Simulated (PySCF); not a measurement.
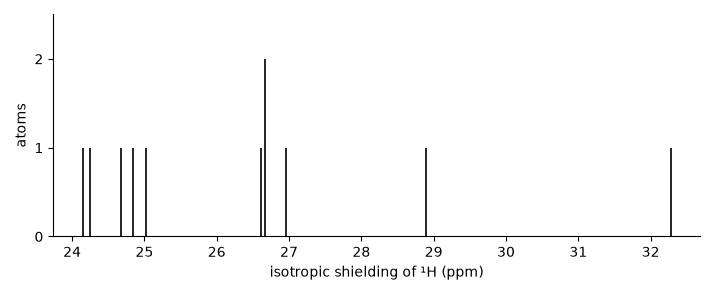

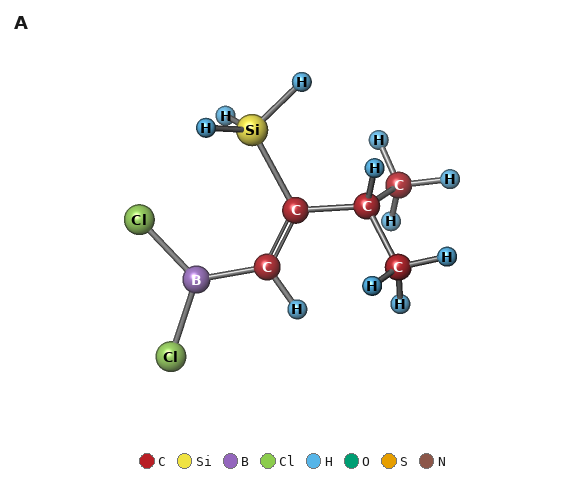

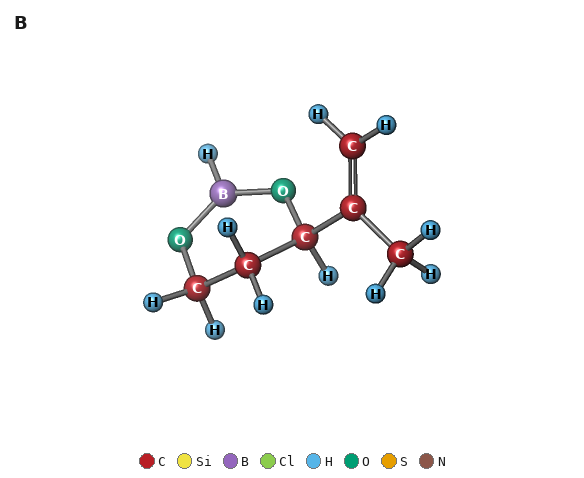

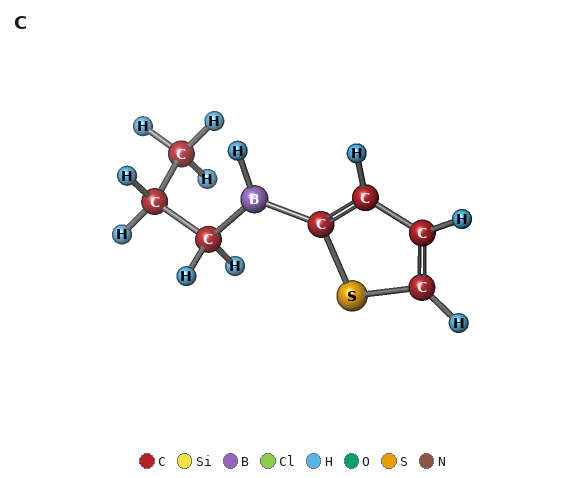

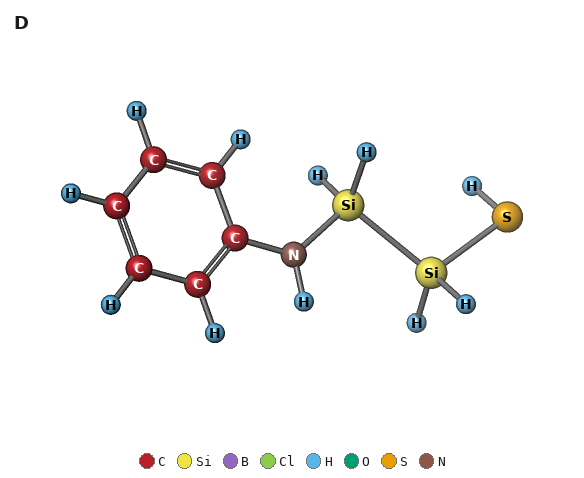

The sticks are computed shieldings of one of the molecules, for one fixed geometry (GFN2-xTB) with near-equal lines merged to their mean. Low shielding means a high chemical shift. Method: GIAO PBE0/pcSseg-1 NMR shielding, non-relativistic, gas phase (PySCF 2.14.0).

Match the spectrum to a structure.

D, `S[SiH2][SiH2]Nc1ccccc1`. Its 11 H atoms give lines at 24.14, 24.25, 24.67, 24.85, 25.03, 26.61, 26.67 (2 atoms), 26.96, 28.89, 32.28 ppm.

The geometry is semi-empirical. Around B, Si such bond lengths and angles can be off by a tenth of an ångström or more and by several degrees, and values that hang on the shape move with them.

Run times: 4 timed runs behind this (PBE0/pcSseg-1 NMR shielding; inputs of 20 to 21 atoms) needed 68 s to 2.2 min of wall time each, on one thread of Arm Neoverse N1. The hosts were shared with other jobs, which can slow a run.
